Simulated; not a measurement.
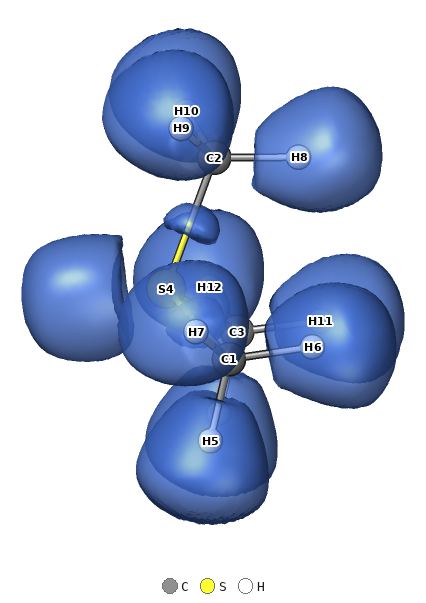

Figure 1: C₃H₉S (charge +1). Isosurface of the ELF at 0.85 (blue), seen at an oblique angle. Core shells and regions of very low density are left out.

Geometry: B3LYP/6-31G*.

Theory: isolated molecule in a Gaussian basis; Kohn-Sham density functional theory, functional PBE0.

```xyz
13

C    -2.6410   -0.3618    0.6356
C    -0.1433    0.8153    1.3293
C    -0.2643   -1.1717   -0.7061
S    -1.1306    0.3232   -0.1228
H    -3.2511   -0.7765   -0.1704
H    -2.3877   -1.1297    1.3700
H    -3.1752    0.4680    1.1047
H    -0.0366   -0.0219    2.0228
H    -0.6578    1.6543    1.8040
H     0.8312    1.1476    0.9634
H    -0.1496   -1.8913    0.1078
H     0.7088   -0.8557   -1.0897
H    -0.8561   -1.5939   -1.5219
```

Question: What do the ELF domains correspond to?

Answer: The ELF exceeds this value in three regions between bonded C–S atoms (shared pairs), nine regions around hydrogen nuclei and one lobe on S, pointing away from the bonds (lone pairs).

Values along some short contacts:
C–S (1.82 Å): the ELF peaks at about 0.95 between the atoms (a covalent bond). C–H (1.09 Å): the ELF climbs to about 1 towards the hydrogen, as it does in any bond to H; an ordinary covalent bond to hydrogen.

The run behind this (13 atoms in its input) took 17 s on one thread of Arm Neoverse V1. Command: `dft run input.yaml --threads 1 --pin off --max-ram 2610MiB --events-out events.jsonl --progress --plain --runs-dir runs`. The host was shared with other jobs. The program was a development build.
